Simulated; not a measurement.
# Stack of 1T-SnS2 under CrSi2As4, upper layer turned by 180° in a perpendicular field, part 2 of 4

Wanted: the out-of-plane response of the stack of 1T-SnS2 under CrSi2As4, upper layer turned by 180°. A positive field points along +c.

Plane-wave DFT, PBE+U-D3(BJ), built-in PAW.

So far: The structure; Relaxation.

## Step 2: Relaxation (continued)

Site moment by atom:

| atom | site moment (μB) |
| --- | --- |
| S1 | 0.00 |
| Sn2 | 0.00 |
| S3 | 0.00 |
| As4 | -0.02 |
| Si5 | 0.00 |
| As6 | -0.19 |
| Cr7 | 2.72 |
| As8 | -0.19 |
| Si9 | 0.00 |
| As10 | -0.02 |

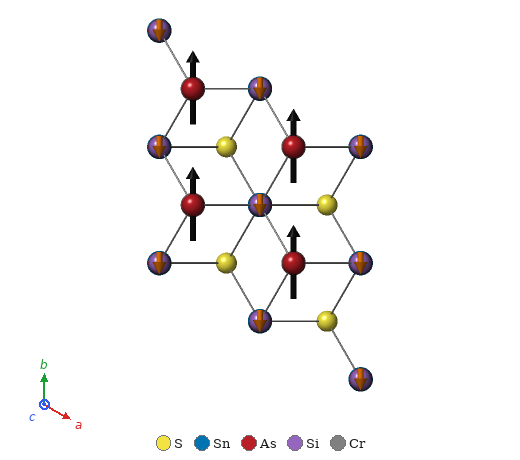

Site moment as arrows, the longest 2.72 μB. Up and down stand for the sign. Arrows give size and sign along the axis of quantisation, drawn up and down the page. Each arrow also spans its atom, so small moments look longer than they are. The two directions have two colours. 2×2×1 cells are drawn. Some periodic images of atoms are drawn too.

The lattice constant a goes from 3.665 to 3.633 Å.

## Step 3: Single point, field 0

A sawtooth potential applies the field, turning back in the middle of the vacuum. With the dipole correction the typed value is the field outside the slab. The induced dipole is small, so the SCF threshold is tight.

The cell differs from the one that the last finished run ended in (c 57.423 → 34.405 Å).

input.yaml

```yaml
crystal:
  lattice:
    - [3.6326792017, 0.0, 0.0]
    - [-1.8163396009, 3.1459924725, 0.0]
    - [0.0, 0.0, 34.4051489544]
  atoms:
    - { symbol: S, position: [0.6666666667, 0.3333333333, 0.2615887527] }
    - { symbol: Sn, position: [0.0, 0.0, 0.3050227324] }
    - { symbol: S, position: [0.3333333333, 0.6666666667, 0.3485595514] }
    - { symbol: As, position: [0.3333333333, 0.6666666667, 0.4555646597], spin: -0.02 }
    - { symbol: Si, position: [0.0, 0.0, 0.4877358325] }
    - { symbol: As, position: [0.0, 0.0, 0.5559421502], spin: -0.19 }
    - { symbol: Cr, position: [0.3333333333, 0.6666666667, 0.5969880739], spin: 2.72 }
    - { symbol: As, position: [0.0, 0.0, 0.6380006551], spin: -0.19 }
    - { symbol: Si, position: [0.0, 0.0, 0.7061901163] }
    - { symbol: As, position: [0.3333333333, 0.6666666667, 0.7384112473], spin: -0.02 }
magnetization:
  spin_polarized: true
kpoints:
  mp_grid: { grid: [18, 18, 1] }
  band_path:
    path: [[0, 0, 0], [0.5, 0, 0], [0.33333333, 0.33333333, 0], [0, 0, 0]]
    npoints: 16
hamiltonian:
  xc: pbe
  dispersion: d3bj
  hubbard: { sites: [{ species: Cr, l: d, u_eff: 2.0 }] }
scf:
  occupations: { method: fermi_dirac, width: 0.02585 }
  convergence: { dr2_threshold: 1.0e-10 }
efield:
  axis: 3
  dipole_correction: true
  ramp_position: 0.97
  ramp_width: 0.06
  amplitude: 0
output:
  dos: { projected: true, e_range: [-6, 5] }
  bader: true
  write_potential: true
  write_density: true
  volumetric_format: npy
  elf: true
```

The run is started by

```console
$ dft run input.yaml --threads 4 --pin off --max-ram 12288MiB --backend cpu --events-out ev --progress --plain --runs-dir out
```

Numbers of over 12 decimals in the logs are rounded to 6 here.

Output:

```text
[...]
Crystal: 10 atoms, lattice volume = 393.195 Å³
Basis set: ecut = 420 eV, 7591 PW (Γ)
Bands: 67, of which v1, the nominal top of the filled ones, is band 54 counted from 1 (53 counted from 0)
Symmetry: 6 space group operations
k-points: 37 of 324 (time reversal used)
[...]
Starting moments: Σ|m| = 3.14 μB on 5 of 10 sites
[...]
SCF iter   1: F=—  HF=-31907.452428 eV  |F-HF|=—  |Δ(HF+E_count)|=         —  Δρ=4.82e-2 (↑4.82e-2 ↓2.14e-2)  dr2=2.42e1  dr2_m=1.18e0  M=1.724 μB ∫|m|=2.633 μB  β_m=0.30  ethr=3.10e-3  p=0.000 e·Å  D=6.62e-7 V/Å  ΔV_dip=-0.00 eV  dr2_dipole=1.28e0  V_vac-E_F(+/−)=5.16/5.16 eV  ⟨swp⟩=8.8  Hψ=21695  notcnv=0  defer=8
efield: sawtooth ramp at fractional position 0.9700 (set: `efield.ramp_position`, or a place that a band, a saddle search or an elastic batch's reference lends), width 0.0600; the density the first Hamiltonian is built on has a dipole p = 0.000 e·Å; the dipole correction subtracts the counter field D = 6.62e-7 V/Å, which shifts the + side's vacuum level by -0.00 eV against the − side's; the planar-averaged density in the ramp window peaks in size at 2.3e-6 e/Å³
[...]
SCF iter   2: F=—  HF=-31905.757368 eV  |F-HF|=—  |Δ(HF+E_count)|=    1.70e0  Δρ=2.09e-2 (↑2.09e-2 ↓1.42e-2)  dr2=6.48e0  dr2_m=2.34e-1  M=2.203 μB ∫|m|=3.607 μB  β_m=1.00  ethr=3.10e-3  p=0.000 e·Å  D=6.98e-7 V/Å  ΔV_dip=-0.00 eV  dr2_dipole=3.65e-3  V_vac-E_F(+/−)=6.61/6.61 eV  ⟨swp⟩=3.5  Hψ=11378  notcnv=0  defer=389  κ⁻¹=1.0e0(r=1)
[...]
SCF iter   8: F=—  HF=-31905.586577 eV  |F-HF|=—  |Δ(HF+E_count)|=   2.69e-1  Δρ=7.48e-3 (↑7.48e-3 ↓3.66e-3)  dr2=1.36e1  dr2_m=2.34e-2  M=2.023 μB ∫|m|=3.733 μB  β_m=1.20  ethr=1.48e-4  p=-0.084 e·Å  D=-3.89e-2 V/Å  ΔV_dip=1.34 eV  dr2_dipole=8.61e0  V_vac-E_F(+/−)=5.53/4.19 eV  ⟨swp⟩=3.8  Hψ=8324  notcnv=0  defer=535  κ⁻¹=1.0e0(r=1)
density mixer auto → broyden: no gap read (density of states about μ 0.61 of a free-electron gas's, 90 screened modes)
SCF iter   9: F=—  HF=-31905.331183 eV  |F-HF|=—  |Δ(HF+E_count)|=   2.55e-1  Δρ=2.05e-3 (↑2.05e-3 ↓1.60e-3)  dr2=3.67e-1  dr2_m=7.36e-4  M=2.185 μB ∫|m|=3.852 μB  β_m=1.20  ethr=1.48e-4  p=0.061 e·Å  D=2.81e-2 V/Å  ΔV_dip=-0.97 eV  dr2_dipole=8.80e-2  V_vac-E_F(+/−)=4.91/5.88 eV  ⟨swp⟩=3.3  Hψ=7267  notcnv=0  defer=420  κ⁻¹=3.4e-3(r=2)
[...]
SCF iter  30: F=-31905.304579 eV  HF=-31905.304579 eV  |F-HF|=4.37e-11  |Δ(HF+E_count)|=  2.40e-10  Δρ=6.40e-8 (↑6.40e-8 ↓2.86e-8)  dr2=2.33e-11  dr2_m=4.38e-12  M=2.197 μB ∫|m|=3.859 μB  ethr=1.00e-12  p=0.015 e·Å  D=7.06e-3 V/Å  ΔV_dip=-0.24 eV  dr2_dipole=6.62e-12  V_vac-E_F(+/−)=4.95/5.19 eV  ⟨swp⟩=2.3  Hψ=9283  notcnv=0
[...]
SCF 1 converged in 30 iterations: F = -31905.304579 eV  dr2 = 2.33e-11
[...]
this state was not tested for a lower state beside it, because the mixer in use, unlike msr1, does not test its closes by its own steps (another_mixer; see scf.mixing.algorithm and scf.lower_state_search)
NSCF: frozen V_eff on 49 k-points
efield: sawtooth ramp at fractional position 0.9700 (kept from the solve that this one continues, or follows in the run), width 0.0600; the density the first Hamiltonian is built on has a dipole p = 0.015 e·Å; the dipole correction subtracts the counter field D = 7.06e-3 V/Å, which shifts the + side's vacuum level by -0.24 eV against the − side's; the planar-averaged density in the ramp window peaks in size at 2.2e-6 e/Å³
SCF converged after 30 iterations
Magnetization: 2.1968 μB (55.0984 up, 52.9016 down)
Absolute magnetization: 3.8445 μB (∫|ρ↑−ρ↓|, with the PAW one-centre terms)
[...]
Per-site moments (μB) at R_I (Å): [(-0.000339594, 1.062288), (3.1871026465178106e-5, 1.062288), (-0.000955309, 1.063135), (-0.020561, 0.978235), (0.00203267, 0.967993), (-0.193759, 0.967993), (2.709640, 1.042722), (-0.193383, 0.967753), (0.00193478, 0.967753), (-0.019819, 0.978566)]
Free energy (F): -31905.304579 eV
[...]
Internal energy: -31905.301095 eV  (E = F + TS)
E sigma→0 (E₀):  -31905.302837 eV
Entropy (-TS):   -0.003484 eV (-0.348 meV/atom)
Fermi energy:    2.357348 eV
Dipole field:    D = 0.007064 V/Å  (p = 0.015349 e·Å, saw-weighted, corrected)
Work function:   Φ+ = 4.9459 eV   Φ− = 5.1889 eV
Levels:          The Fermi level and band energies are counted from a zero that moves with the ramp; work functions are not
[...]
--- Band table (eV; the first three rows and the last of 74) ---
  k-point 0 ↑: bands = [... 50 lower, 1.6827, 1.6827, 1.7031, 1.7031, 3.3995, 4.6014, 4.6014, 4.6679, ... 9 higher]
  k-point 1 ↑: bands = [... 50 lower, 1.3143, 1.5929, 1.6168, 1.6516, 3.5425, 4.3632, 4.5572, 4.5953, ... 9 higher]
  k-point 2 ↑: bands = [... 50 lower, 0.9481, 1.3614, 1.3969, 1.6720, 3.7624, 3.8849, 4.1896, 4.3949, ... 9 higher]
  k-point 36 ↓: bands = [... 50 lower, 0.0852, 0.8429, 1.4440, 3.4192, 4.3035, 4.3366, 4.3454, 4.8559, ... 9 higher]
Occupation matrices written to <dir>
--- Bader charges: 10 sites ---
  site symbol  charge [e]  shift [e]    m [muB]
     0      S     -0.7814     0.0006    -0.0004
     1     Sn      1.5586     0.0012     0.0000
     2      S     -0.7927     0.0006    -0.0015
     3     As     -0.6995     0.0051    -0.0435
     4     Si      0.9873     0.0075    -0.0004
     5     As     -0.7166     0.0024    -0.3165
     6     Cr      0.8884     0.0000     2.9196
     7     As     -0.7170     0.0024    -0.3157
     8     Si      0.9881     0.0074    -0.0008
     9     As     -0.7153     0.0050    -0.0438
  estimated error of the sums over rays = 5.7e-4 e
```

The job ended after 2.2 min (4 threads of Intel Xeon Platinum 8488C (Sapphire Rapids), shared host; peak memory 2.7 GiB; 8.6 min of CPU time).

This step gave:

- energy at zero smearing: -31905.3028 eV
- total moment: 2.197 μB
- work function, upper face: 4.946 eV
- work function, lower face: 5.189 eV
- dipole along the normal: 0.01535 e·Å
- step between the vacuum levels: -0.2430 eV

The electron's electrostatic potential energy less the Fermi level oscillates, so the rows of the table below give means over windows of 2 Å about each position, cut where the curve ends. Its maxima inside the range that stand out by 2 % of the span (Å: eV): 13.9: 2.67, 18.5: -1.30, 22.5: -1.31. Its minima: 10.5: -5.12, 16.2: -5.05, 20.5: -4.95, 24.8: -5.06.

Running mean over a fixed 2.7 Å (it still follows the layers) of the planar mean; the ramp of the sawtooth is left out. Table of electron's electrostatic potential energy less the Fermi level by z; means over each step:

| z (Å) | electron's electrostatic potential energy less the Fermi level (eV) |
| --- | --- |
| 4 | 5.19 |
| 6 | 5.08 |
| 8 | 0.903 |
| 10 | -4.54 |
| 12 | -2.60 |
| 14 | 1.78 |
| 16 | -3.78 |
| 18 | -2.54 |
| 20 | -4.21 |
| 22 | -2.69 |
| 24 | -4.01 |
| 26 | -0.886 |
| 28 | 4.49 |
| 30 | 4.94 |

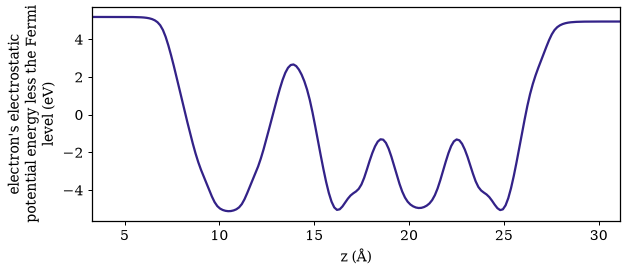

Electron's electrostatic potential energy less the Fermi level, plotted against z.

The density of states has structure finer than the step of the table below, so its rows give means over 0.5 eV, whole bins alone (the curve runs from -6 to 1.99 eV). Peaks (eV: height): total -3.90: 9.37, -2.50: 15.6, -2.22: 13.6, -2.11: 12.0, -1.95: 14.5, -1.81: 16.1, -0.93: 12.4; up -3.90: 6.74, -3.30: 5.61, -2.53: 8.10, -2.22: 10.2, -2.11: 7.22, -1.95: 11.2, -1.84: 10.5; down -4.73: 5.89, -3.66: 5.79, -2.50: 9.39, -2.42: 6.14, -2.25: 6.79, -1.81: 8.28, -0.93: 10.8.

Table of density of states by energy, zero at the Fermi level; means over each step; values in states/eV a cell:

| energy (eV) | total | up | down |
| --- | --- | --- | --- |
| -5.5 | 2.26 | 1.12 | 1.14 |
| -5.0 | 3.06 | 1.89 | 1.17 |
| -4.5 | 5.24 | 2.47 | 2.77 |
| -4.0 | 6.07 | 3.14 | 2.93 |
| -3.5 | 5.81 | 3.07 | 2.74 |
| -3.0 | 5.25 | 2.76 | 2.49 |
| -2.5 | 10.3 | 5.70 | 4.62 |
| -2.0 | 11.4 | 6.77 | 4.64 |
| -1.5 | 6.85 | 4.31 | 2.54 |
| -1.0 | 5.19 | 1.74 | 3.45 |
| -0.5 | 2.56 | 1.10 | 1.46 |
| 0.0 | 1.55 | 1.00 | 0.546 |
| 0.5 | 1.51 | 1.05 | 0.456 |
| 1.0 | 4.20 | 2.86 | 1.34 |
| 1.5 | 3.62 | 1.73 | 1.89 |

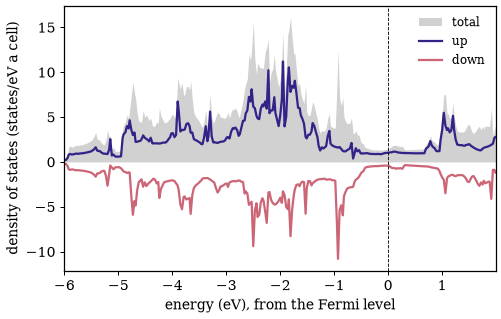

Density of states against energy. Down spins are drawn negative.

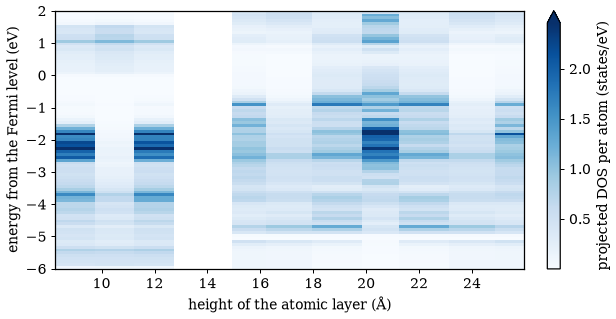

Projected DOS per atom over height of the atomic layer and energy from the Fermi level. Layers: S Sn S As Si As Cr As Si As from below.

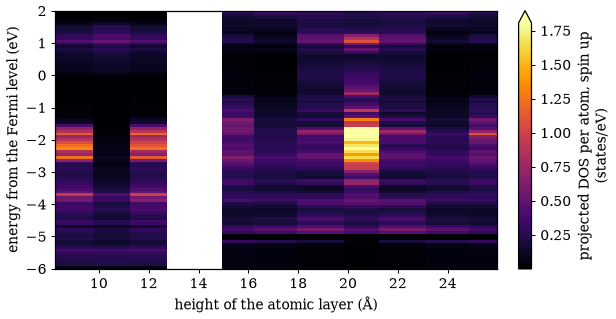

Projected DOS per atom, spin up over height of the atomic layer and energy from the Fermi level. Layers: S Sn S As Si As Cr As Si As from below.

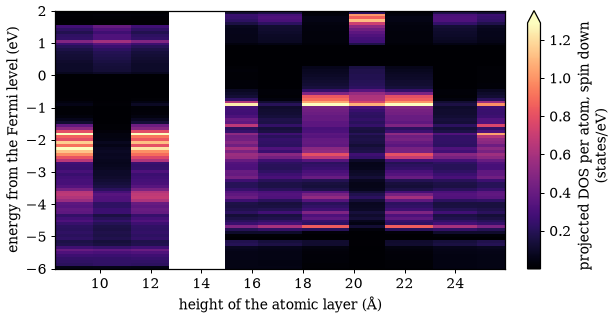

Projected DOS per atom, spin down over height of the atomic layer and energy from the Fermi level. Layers: S Sn S As Si As Cr As Si As from below.

Deep bands are left out, so band numbers here count from the lowest band kept and differ from the log's. The electronic bands at the labelled points (eV, zero at the Fermi level; # counts the bands kept):

| point | up #18 | up #20 | up #21 | up #22 | down #15 | down #17 | down #18 | down #19 |
| --- | --- | --- | --- | --- | --- | --- | --- | --- |
| Γ | -0.65 | 1.04 | 2.24 | 2.24 | -0.43 | 0.30 | 0.30 | 1.01 |
| M | -1.71 | -1.10 | 0.00 | 0.01 | -1.81 | -0.90 | -0.65 | 0.01 |
| K | -1.58 | -0.84 | -0.63 | 0.69 | -2.32 | -1.51 | -0.91 | 1.06 |
| Γ | -0.65 | 1.04 | 2.24 | 2.24 | -0.43 | 0.30 | 0.30 | 1.01 |

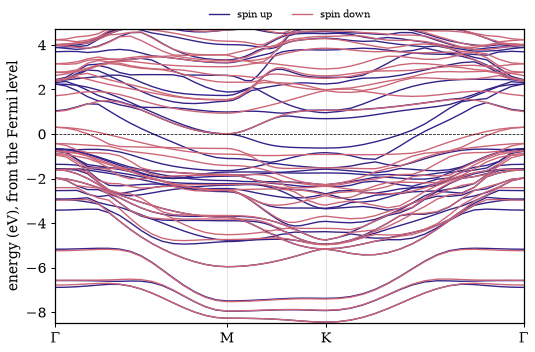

Electronic bands along the path; the two colours are the two spins.

Site moment by atom:

| atom | site moment (μB) |
| --- | --- |
| S1 | 0.00 |
| Sn2 | 0.00 |
| S3 | 0.00 |
| As4 | -0.02 |
| Si5 | 0.00 |
| As6 | -0.19 |
| Cr7 | 2.71 |
| As8 | -0.19 |
| Si9 | 0.00 |
| As10 | -0.02 |

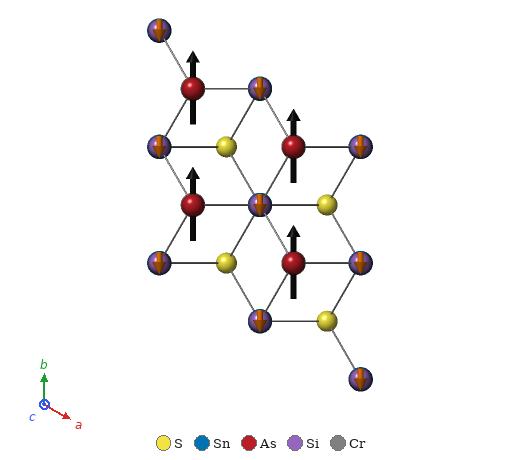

Site moment as arrows, the longest 2.71 μB. Up and down stand for the sign. Arrows give size and sign along the axis of quantisation, drawn up and down the page. Each arrow also spans its atom, so small moments look longer than they are. The two directions have two colours. 2×2×1 cells are drawn. Some periodic images of atoms are drawn too.

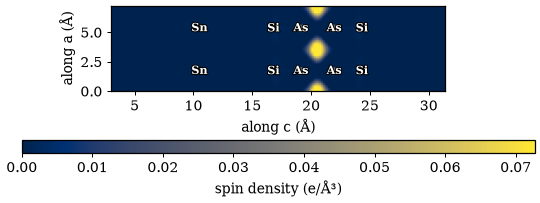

Spin density in the ca plane at fractional y = 1.000, with atoms of Sn and Si and As within 0.2 Å of it. The map starts off the cell's origin, so that atoms lie inside it. The far vacuum is left out of the map.

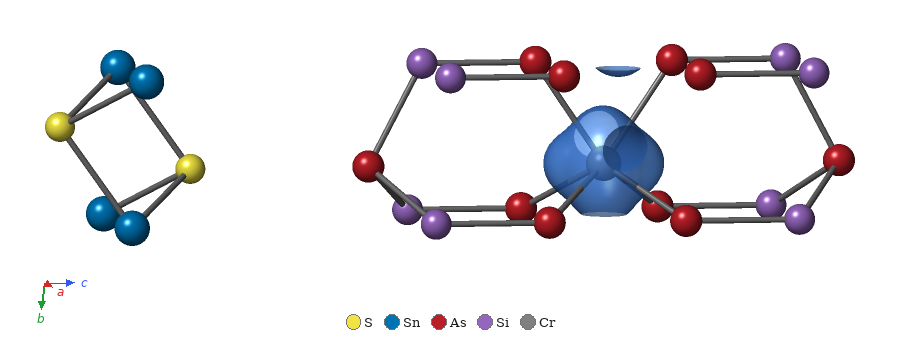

Surface of spin density = 0.073 e/Å³, which holds about 70 % of the integral of its size.

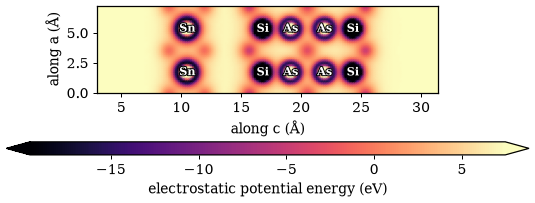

Electrostatic potential energy in the ca plane at fractional y = 1.000, with atoms of Sn and Si and As within 0.2 Å of it. With pseudopotentials it is smooth inside the atoms' cores, unlike the true potential. The map starts off the cell's origin, so that atoms lie inside it. The far vacuum is left out of the map.

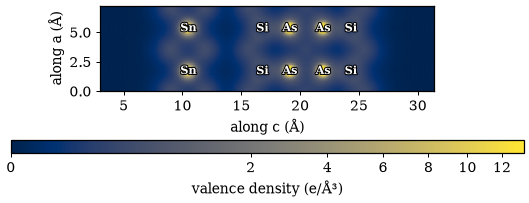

Valence density in the ca plane at fractional y = 1.000, with atoms of Sn and Si and As within 0.2 Å of it. It is the smooth field of the valence electrons, not physical close to the nuclei. The map starts off the cell's origin, so that atoms lie inside it. The colour scale is stretched toward low values. The far vacuum is left out of the map.

The work function of the upper face is 4.95 eV.

## Step 4: Atoms held, field 0.1 V/Å

input.yaml: that of step 3 with these lines changed.

```diff
@@ -33,8 +33,6 @@
   dipole_correction: true
-  ramp_position: 0.97
-  ramp_width: 0.06
-  amplitude: 0
+  ramp_position: 0.9677
+  ramp_width: 0.0686
+  amplitude: 0.1
 output:
-  dos: { projected: true, e_range: [-6, 5] }
-  bader: true
   write_potential: true
@@ -42,2 +40 @@
   volumetric_format: npy
-  elf: true
```

Output:

```text
[...]
Crystal: 10 atoms, lattice volume = 393.195 Å³
Basis set: ecut = 420 eV, 7591 PW (Γ)
Bands: 67, of which v1, the nominal top of the filled ones, is band 54 counted from 1 (53 counted from 0)
Symmetry: 6 space group operations
k-points: 37 of 324 (time reversal used)
[...]
Starting moments: Σ|m| = 3.14 μB on 5 of 10 sites
[...]
k-point 1 ↑: bands = [... 50 lower, 1.3303, 1.6049, 1.6331, 1.6647, 3.5240, 4.3717, 4.5645, 4.6044, ... 9 higher]
  k-point 2 ↑: bands = [... 50 lower, 0.9574, 1.3742, 1.4121, 1.6845, 3.7504, 3.8887, 4.1982, 4.4017, ... 9 higher]
  k-point 36 ↓: bands = [... 50 lower, 0.0639, 0.8582, 1.4548, 3.4028, 4.3106, 4.3481, 4.3584, 4.8659, ... 9 higher]
Occupation matrices written to <dir>
[key lines of the parts left out:]
SCF converged after 31 iterations
Magnetization: 2.1960 μB (55.0980 up, 52.9020 down)
Free energy (F): -31905.311865 eV
Fermi energy:    2.359791 eV
Dipole field:    D = 0.060017 V/Å  (p = 0.130414 e·Å, saw-weighted, corrected)
```

Wall time 2 min (4 threads); peak memory 2.7 GiB.

The dipole is 0.130 e·Å, 0.115 e·Å from its value without field.

## Step 5: Atoms held, field -0.1 V/Å

input.yaml: that of step 4 with these lines changed.

```diff
@@ -35,3 +35,3 @@
   ramp_width: 0.0686
-  amplitude: 0.1
+  amplitude: -0.1
 output:
```

Output:

```text
[...]
Crystal: 10 atoms, lattice volume = 393.195 Å³
Basis set: ecut = 420 eV, 7591 PW (Γ)
Bands: 67, of which v1, the nominal top of the filled ones, is band 54 counted from 1 (53 counted from 0)
Symmetry: 6 space group operations
k-points: 37 of 324 (time reversal used)
[...]
Starting moments: Σ|m| = 3.14 μB on 5 of 10 sites
[...]
k-point 1 ↑: bands = [... 50 lower, 1.3074, 1.5702, 1.6071, 1.6370, 3.5645, 4.3520, 4.5473, 4.5841, ... 9 higher]
  k-point 2 ↑: bands = [... 50 lower, 0.9368, 1.3404, 1.3859, 1.6579, 3.7741, 3.8824, 4.1791, 4.3857, ... 9 higher]
  k-point 36 ↓: bands = [... 50 lower, 0.1107, 0.8259, 1.4318, 3.4396, 4.2921, 4.3228, 4.3324, 4.8442, ... 9 higher]
Occupation matrices written to <dir>
[key lines of the parts left out:]
SCF converged after 31 iterations
Magnetization: 2.1978 μB (55.0989 up, 52.9011 down)
Free energy (F): -31905.308785 eV
Fermi energy:    2.352425 eV
Dipole field:    D = -0.045720 V/Å  (p = -0.099346 e·Å, saw-weighted, corrected)
```

The job ended after 1.9 min (4 threads; peak memory 2.7 GiB; 7.4 min of CPU time).

The dipole is -0.0993 e·Å, -0.115 e·Å from its value without field.

## Step 6: Atoms held, field 0.5 V/Å

input.yaml: that of step 5 with these lines changed.

```diff
@@ -33,5 +33,5 @@
   dipole_correction: true
-  ramp_position: 0.9677
-  ramp_width: 0.0686
-  amplitude: -0.1
+  ramp_position: 0.9203
+  ramp_width: 0.1635
+  amplitude: 0.5
 output:
```

Output:

```text
[...]
Crystal: 10 atoms, lattice volume = 393.195 Å³
Basis set: ecut = 420 eV, 7591 PW (Γ)
Bands: 67, of which v1, the nominal top of the filled ones, is band 54 counted from 1 (53 counted from 0)
Symmetry: 6 space group operations
k-points: 37 of 324 (time reversal used)
[...]
Starting moments: Σ|m| = 3.14 μB on 5 of 10 sites
[...]
k-point 1 ↑: bands = [... 50 lower, 1.4082, 1.6080, 1.7046, 1.7116, 3.4499, 4.3861, 4.5758, 4.6247, ... 9 higher]
  k-point 2 ↑: bands = [... 50 lower, 0.9781, 1.3809, 1.4859, 1.7212, 3.6918, 3.8948, 4.2171, 4.4112, ... 9 higher]
  k-point 36 ↓: bands = [... 50 lower, 0.0671, 0.9029, 1.4877, 3.3404, 4.3149, 4.3768, 4.4008, 4.8920, ... 9 higher]
Occupation matrices written to <dir>
[key lines of the parts left out:]
SCF converged after 33 iterations
Magnetization: 2.1953 μB (55.0976 up, 52.9024 down)
Free energy (F): -31905.456289 eV
Fermi energy:    2.352341 eV
Dipole field:    D = 0.272414 V/Å  (p = 0.591937 e·Å, saw-weighted, corrected)
```

Run time: 2 min. Hardware: 4 threads; peak memory 2.7 GiB.

The dipole is 0.592 e·Å, 0.577 e·Å from its value without field.

(Part 2 of 4 ends here.)

[Logs are printed without paths, hosts, clocks, repeated set-up lines and the standing remarks that a program may print on its own settings, such as how far it seeks lower states.]

[Hosts, paths, dates, database ids (printed as entryN), source tags and the programs' standing remarks are cut or masked in the printed files.]

[Maps of the electrostatic potential energy from the program leave out the sawtooth potential of an applied field or a dipole correction, so their vacuum need not be flat; planar profiles and work functions include it.]
